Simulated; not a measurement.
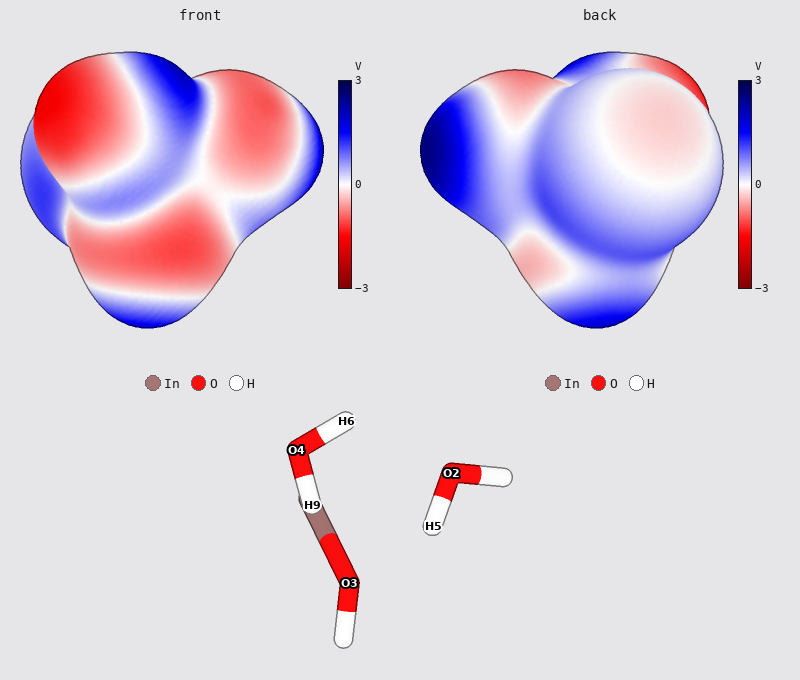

Figure. HInO···H2O···H2O. The molecular electrostatic potential painted on the density surface at 0.002 e/bohr³, seen from the front and from behind; the colour scale runs from red (negative) to blue (positive). The bare structure is drawn below in the same view.

The product side of a reaction path; geometry: PBE0-D4/def2-TZVP; core potentials replace the inner electrons of In.

Computed with RKS PBE0-D4/def2-TZVPP.

```xyz
9

In    0.9872    0.6393    1.4825
O    -0.3909    1.1953   -0.8541
O    -0.7151   -0.6053    0.9397
O     1.4697   -0.9930   -0.4348
H    -0.8941    0.5307   -0.3191
H     1.2878   -0.4600   -1.2175
H    -0.9738    1.9387   -1.0201
H    -1.3539   -0.9496    1.5647
H     0.5832   -1.2958   -0.1413
```

Where is the surface potential most negative and most positive?

The most negative region (about −1.5 V) lies over O4, the most positive (about +2.4 V) over H7. O4 is a likely acceptor of a hydrogen bond.

The PBE0-D4/def2-TZVPP run behind this (9 atoms in its input) took 2.3 s of wall time on 4 threads of Arm Neoverse V2. Command: `dft run in.yaml --threads 4 --pin off --events-out ev --progress --plain --max-ram 9574MiB`. The host was shared, and the program was a development build.
